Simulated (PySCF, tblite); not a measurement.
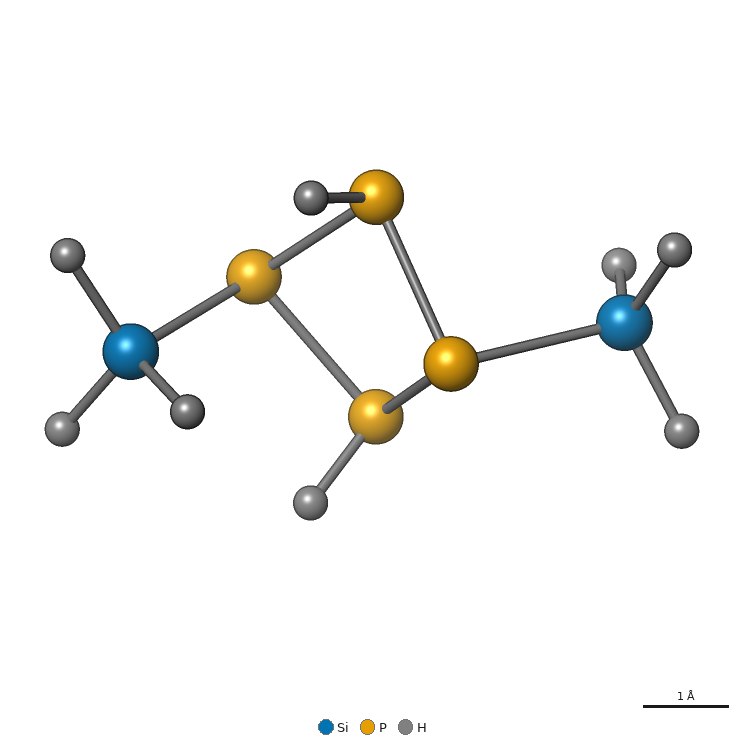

A ball-and-stick model of a molecule. Every bond is drawn as one stick, whatever its order.

Computed geometry: GFN2-xTB optimisation. A GFN2-xTB frequency run at this geometry shows a minimum.

Give the formula.

H₈P₄Si₂, 14 atoms: 8 hydrogen, 4 phosphorus and 2 silicon.

Write the SMILES.

[SiH3]P1PP([SiH3])P1

Describe its rings.

Independent rings (smallest set): 1 of 4 members.

How many bonds of each kind are drawn?

6 Si–H, 4 P–P, 2 P–Si, 2 P–H.

The parts below concern this one geometry. Atoms keep their numbers from picture to picture.

## Shape

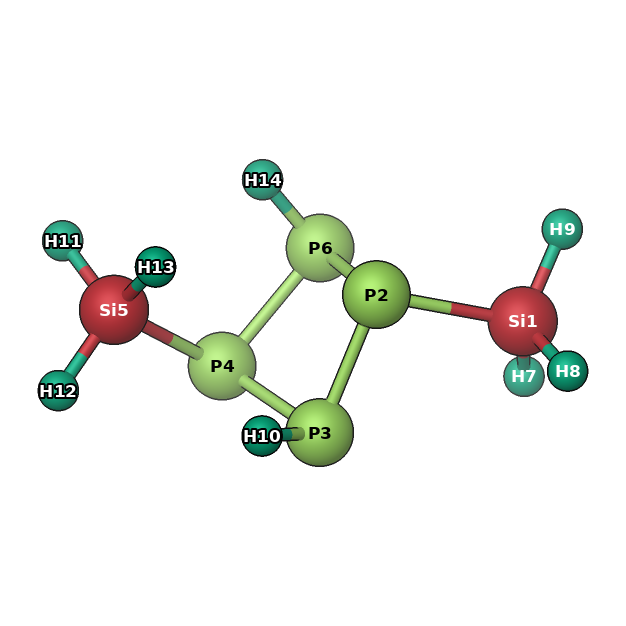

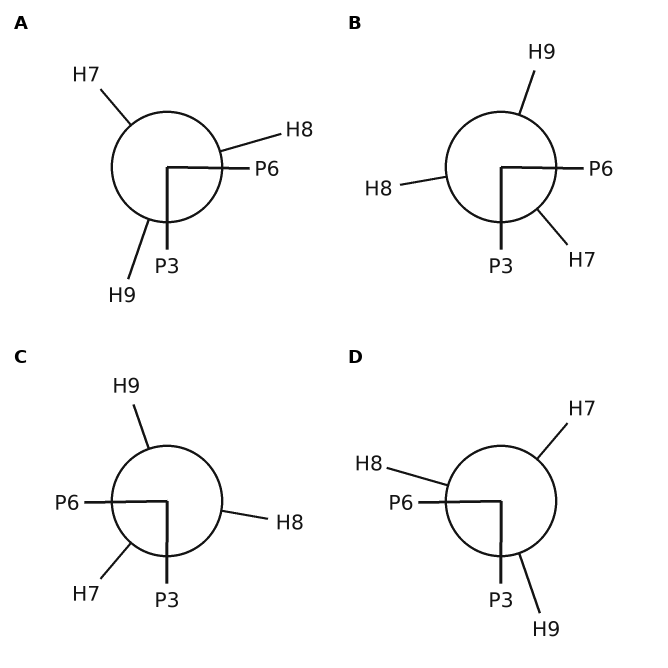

Distant atoms are faded towards the background colour. Bonds that would overlap in a projection are set slightly apart. A GFN2-xTB frequency run at this geometry shows a minimum.

Which Newman projection shows the view along P2–Si1, with P2 in front?

C. The torsion angle P3–P2–Si1–H7 is 41°, synclinal (gauche).

## NMR shielding

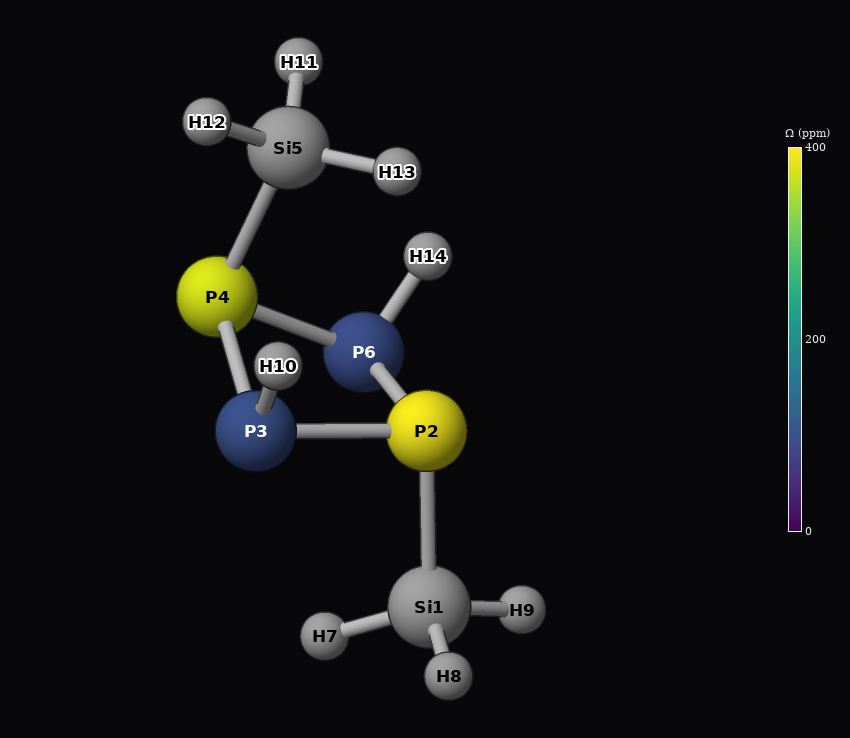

The P atoms are coloured by the span of their shielding tensor. A GFN2-xTB frequency run at this geometry shows a minimum. Level of theory: GIAO PBE0/pcSseg-1 NMR shielding, non-relativistic, gas phase (PySCF 2.14.0). Principal shieldings σ11 ≤ σ22 ≤ σ33, span Ω = σ33 − σ11, skew κ = 3(σiso − σ22)/Ω.

Give the shielding tensors of the P atoms.

```json
{"atom": "P2", "σ11": "340.0", "σ22": "536.1", "σ33": "730.7", "σiso": "535.6", "Ω": "390.6", "κ": "0.00"}
{"atom": "P3", "σ11": "459.7", "σ22": "482.7", "σ33": "559.6", "σiso": "500.7", "Ω": "99.9", "κ": "0.54"}
{"atom": "P4", "σ11": "327.7", "σ22": "565.2", "σ33": "702.3", "σiso": "531.7", "Ω": "374.6", "κ": "−0.27"}
{"atom": "P6", "σ11": "468.7", "σ22": "480.3", "σ33": "563.1", "σiso": "504.0", "Ω": "94.4", "κ": "0.76"}
```

Shieldings and span in ppm.

## Electronic properties

A GFN2-xTB frequency run at this geometry shows a minimum. Properties computed with PBE0/pcSseg-1, gas phase (PySCF 2.14.0).

What is the HOMO energy (Kohn–Sham orbital)?

−6.40 eV.

Estimate the HOMO–LUMO gap.

4.87 eV.

What is the dipole moment?

1.53 D.

## Bond orders

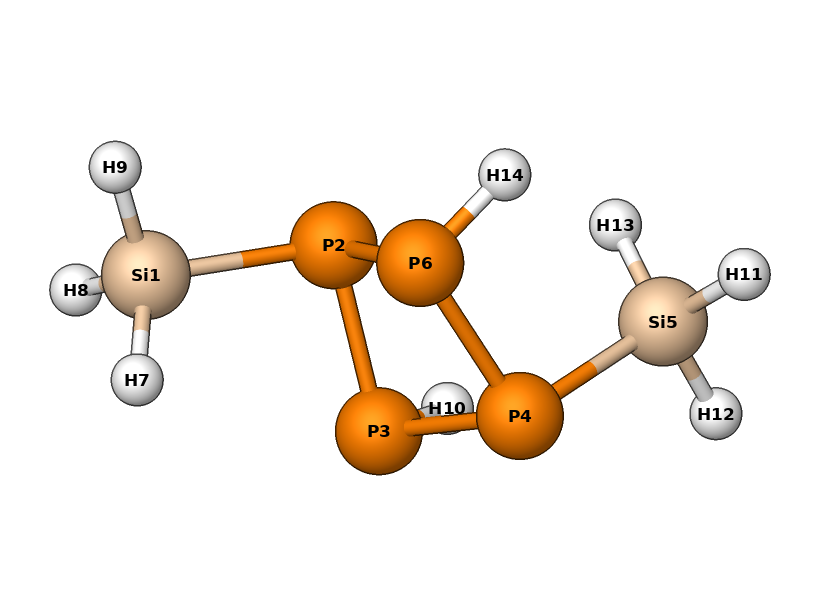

Every bond is drawn as one stick. A GFN2-xTB frequency run at this geometry shows a minimum. Level of theory: PBE0/pcSseg-1 (PySCF 2.14.0).

List the Mayer bond orders of Si1–P2, Si1–H7, Si1–H8, Si1–H9, P2–P3, P2–P6, P3–P4, P3–H10, P4–Si5, P4–P6, Si5–H11, Si5–H12, Si5–H13, P6–H14. Atoms whose distances differ by more than 0.02 Å in this geometry are listed apart.

| bond | Mayer order | length (Å) |
| --- | --- | --- |
| Si1–P2 | 0.84 | 2.262 |
| Si1–H7 | 0.92 | 1.468 |
| Si1–H8 | 0.94 | 1.465 |
| Si1–H9 | 0.94 | 1.465 |
| P2–P3 | 0.94 | 2.198 |
| P2–P6 | 0.94 | 2.197 |
| P3–P4 | 0.87 | 2.217 |
| P3–H10 | 0.89 | 1.398 |
| P4–Si5 | 0.86 | 2.266 |
| P4–P6 | 0.87 | 2.217 |
| Si5–H11 | 0.93 | 1.465 |
| Si5–H12 | 0.93 | 1.465 |
| Si5–H13 | 0.91 | 1.473 |
| P6–H14 | 0.89 | 1.398 |

The geometry is semi-empirical. Around P, Si such bond lengths and angles can be off by a tenth of an ångström or more and by several degrees, and values that hang on the shape move with them.

Wall-clock, with 14 atoms in the input: PBE0/pcSseg-1 NMR shielding in PySCF, 37 s, on one thread of Arm Neoverse V1. Time covers all that its run computed. The hosts were shared with other jobs, which can slow a run.
